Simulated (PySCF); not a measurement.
**Run report: C$_{4}$H$_{9}$BS$_{2}$, excited-state calculation**

- system: C$_{4}$H$_{9}$BS$_{2}$
- method: TDA WP04/def2-SVPD, vertical, gas phase, core orbitals frozen in the response (PySCF 2.14.0)

The geometry comes from this level: GFN2-xTB. It belongs to a series of runs on one base structure; here: WP04/def2-SVPD; 3 states, TDA; grid level 1; aux def2-qzvpp-jkfit.

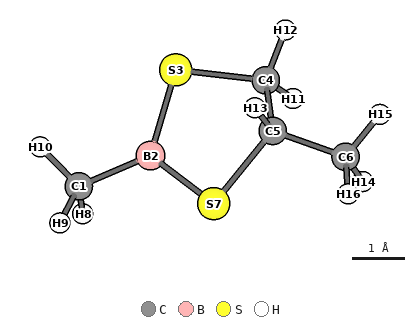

Figure 1. The structure (ball-and-stick view, seen at a tilt; atoms are numbered from 1 in the order of the input).

Summary:

```csv
quantity,value
outcome,converged
total energy,−991.375056 hartree
HOMO,−7.85 eV
LUMO,−2.24 eV
dipole moment,1.76 D
mean polarisability,94.85 a.u.
lowest singlet excitation,5.39 eV
hardware,"1 CPU thread, shared host"
wall time,29 s
peak memory,0.82 GiB
```

Settings noted for this run: WP04/def2-SVPD; 3 states, TDA; grid level 1; aux def2-qzvpp-jkfit.

Input:
```
{"job": {"kind": "uv", "xc": "WP04", "basis": "def2-SVPD", "nstates": 3, "ntriplets": 2, "tda": true, "scf": {"aux": "def2-qzvpp-jkfit"}, "grid": 1}, "charge": 0, "multiplicity": 1}
C      3.063804    -0.482541    -0.011362
B      1.546378    -0.063791     0.051436
S      0.981320     1.402130     0.917683
C     -0.803976     0.993982     0.821701
C     -1.108640     0.217369    -0.443927
C     -2.454241    -0.483013    -0.380202
S      0.244349    -1.020004    -0.717835
H      3.299117    -1.183750     0.789867
H      3.316136    -0.982290    -0.944416
H      3.732082     0.367199     0.111125
H     -1.041724     0.401940     1.708015
H     -1.357181     1.931717     0.855507
H     -1.067490     0.881773    -1.312832
H     -2.482122    -1.171007     0.461871
H     -3.252848     0.247500    -0.265944
H     -2.622563    -1.048271    -1.293051
```

The first line tells a small driver script what to run in PySCF; the rest is the geometry in Å.

Launched with:
```bash
OMP_NUM_THREADS=1 python <driver script> task.json out
```

Output:
```
final grid: 60784 points
cycle   1  E = -991.2765583828  dE =  5.639e-01  |g| = 5.891e-01  |ddm| = 6.765e+00
cycle   2  E = -991.2580487245  dE =  1.851e-02  |g| = 6.471e-01  |ddm| = 2.209e+00
cycle   3  E = -991.3735478973  dE = -1.155e-01  |g| = 7.104e-02  |ddm| = 1.033e+00
cycle   4  E = -991.3747930159  dE = -1.245e-03  |g| = 3.005e-02  |ddm| = 1.825e-01
cycle   5  E = -991.3750355134  dE = -2.425e-04  |g| = 8.775e-03  |ddm| = 5.565e-02
cycle   6  E = -991.3750551761  dE = -1.966e-05  |g| = 2.107e-03  |ddm| = 1.874e-02
cycle   7  E = -991.3750562917  dE = -1.116e-06  |g| = 6.591e-04  |ddm| = 5.635e-03
cycle   8  E = -991.3750564182  dE = -1.265e-07  |g| = 2.339e-04  |ddm| = 1.590e-03
cycle   9  E = -991.3750564347  dE = -1.653e-08  |g| = 4.715e-05  |ddm| = 5.015e-04
cycle  10  E = -991.3750564353  dE = -5.934e-10  |g| = 1.458e-05  |ddm| = 1.094e-04
converged SCF energy = -991.3750564353

Static polarisability (au): isotropic 94.854, principal 71.027 98.453 115.084

Singlet excitations
state   eV       nm        f      main configurations
  1   5.3910    230.0   0.02036   H->L+1 0.75, H->L 0.23
  2   5.4966    225.6   0.10761   H->L 0.71, H->L+1 0.24
  3   6.4174    193.2   0.01388   H-2->L 0.48, H-1->L 0.46

Triplet excitations (Tamm-Dancoff, eV): 4.5197 5.0438
```

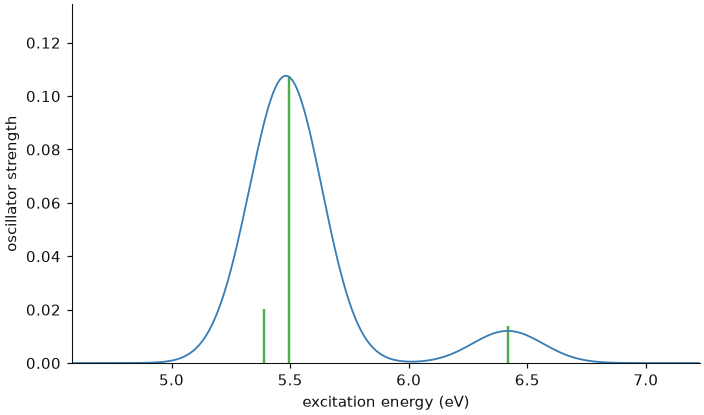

Figure 2. Computed excitations as sticks (degenerate states added up, dark ones marked on the axis), with a Gaussian envelope of 0.35 eV full width at half maximum, scaled to the tallest. Of the 3 states the lowest lies at 5.39 eV (f = 0.020); the strongest line is at 5.50 eV, or 226 nm (f = 0.108).

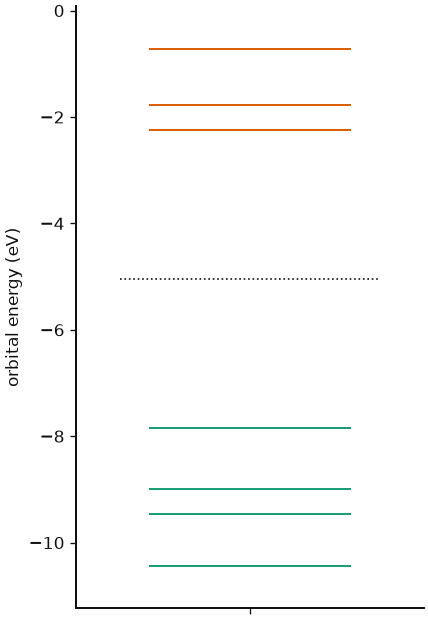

Figure 3. Orbital energies near the frontier; the dotted line parts filled from empty levels, and levels within 0.02 eV of each other stand side by side. Highest filled −7.85 eV, lowest empty −2.24 eV, 5.61 eV apart.

Hardware: one thread of Intel Xeon at 2.7 GHz. The machine was shared with other jobs.
